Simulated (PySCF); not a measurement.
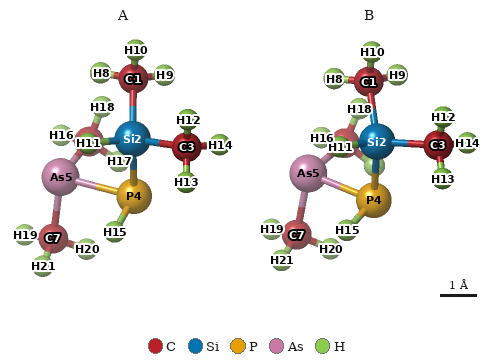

Two geometries of C₄H₁₄AsPSi, drawn at one scale. One is the start of a relaxation, the other its converged end. The picture is a ball-and-stick view, seen from a free direction.

Level of theory: PySCF 2.14.0, density-fitted response routines, PBE0-D3(BJ)/def2-SVP geometry optimisation, gas phase. 

> Which geometry has the lower energy?

Structure A is the relaxed one. The start comes from GFN2-xTB. Its atoms were then displaced at random by about 0.01 Å. The largest moves after the best rigid fit, 0.42 Å, are those of H atoms. By element the largest moves are H 0.42 Å, C 0.32 Å, P 0.24 Å, Si 0.13 Å, As 0.11 Å. Near-neighbour distances that change, for instance: As–P 2.284 → 2.350 Å, C–H 1.061 → 1.102 Å, C–Si 1.911 → 1.881 Å, H–Si 1.472 → 1.499 Å. Among the angles between lasting bonds that change: H–C–H 105.1° → 108.1°. Over 8 geometry steps the energy falls by 0.153 eV.

Run time: the PBE0-D3(BJ)/def2-SVP geometry optimisation behind this (21 atoms in its input) took 3 min on one thread of Arm Neoverse V2, with a peak memory of 0.97 GiB. The host was shared with other jobs.
